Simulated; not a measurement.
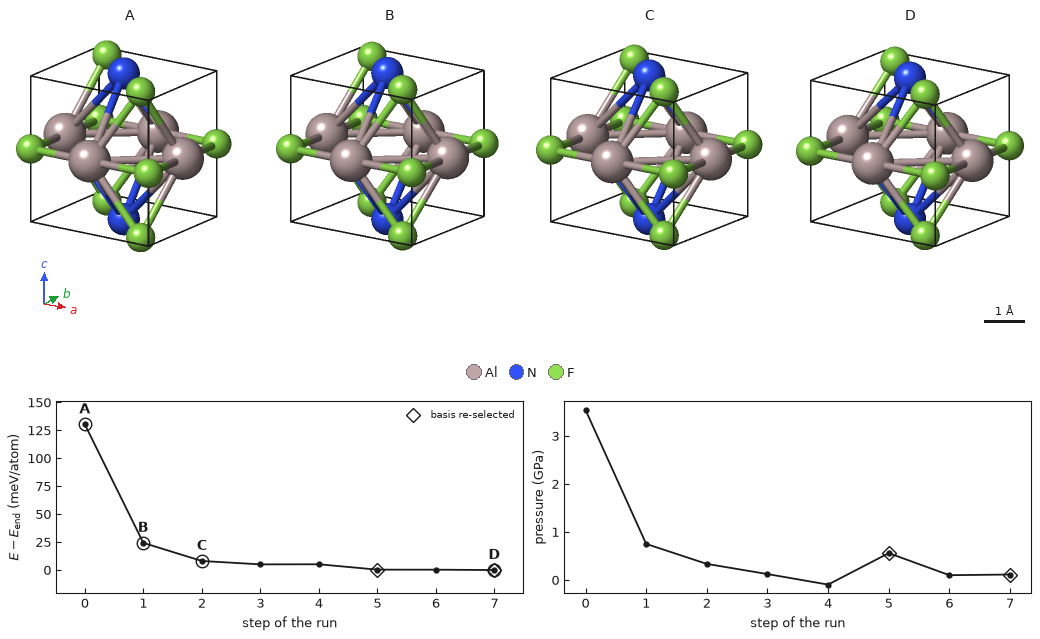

Frames of a relaxation of a crystal of Al2NF3 (a generated structure, set up in Cmmm) (coarse preliminary run), marked on the history of the run. Style: ball-and-stick. Shown: the cell of the calculation, slightly off an axis.

All numbers below come from DFT PBE, scalar-relativistic, plane waves, PAW. Settings: plane-wave cutoff 420 eV; k-point mesh 4 × 4 × 6; occupations gaussian; smearing width 0.1 eV; collinear spin; cell and atoms relaxed; force threshold 0.04 eV/Å; at most 70 steps.

Describe the path.

The largest moves relative to the cell, 0.31 Å, are those of F atoms. Al and N stay in place. Cell: a = b 4.614 → 4.743 Å (+2.8 %), c 3.713 → 3.598 Å (−3.1 %), γ 118.3° → 115.7°. Volume +4.8 %. Among the contacts that change: Al–Al 2.364 → 2.523 Å, Al–F 2.313 → 2.235 Å, Al–F 2.307 → 2.372 Å, Al–N 2.961 → 2.977 Å. The space group stays Cmmm (No. 65). The energy falls by 130 meV per atom in 5 accepted moves (7 points after the start). The largest force component goes from 2 to 0.0058 eV/Å. Pressure: 3.54 GPa at the start and 0.12 GPa at the end. At 2 points the geometry stayed and the basis and grid were re-selected for the new cell (energy shift of 4.8 meV per atom at most each time). Energy changes below include the shifts from bases selected anew. From step 0 to 1: F atoms move most (0.19 Å), volume +2.0 %, energy −106 meV per atom. From step 1 to 2: F atoms move most (0.08 Å), volume +0.8 %, energy −16.2 meV per atom. From step 2 to 7: F atoms move most (0.04 Å), volume +1.9 %, energy −8.1 meV per atom.

The PBE cell relaxation behind this (6 atoms in its input) needed 1.9 min of wall time on one thread of Intel Xeon at 2.5 GHz (Skylake/Cascade Lake), with a peak memory of 0.4 GiB. The command was `dft run input.yaml --threads 1 --pin off --max-ram 2560MiB --backend cpu --events-out ev --progress --plain --runs-dir out`. The host was shared, and the program was a development build.
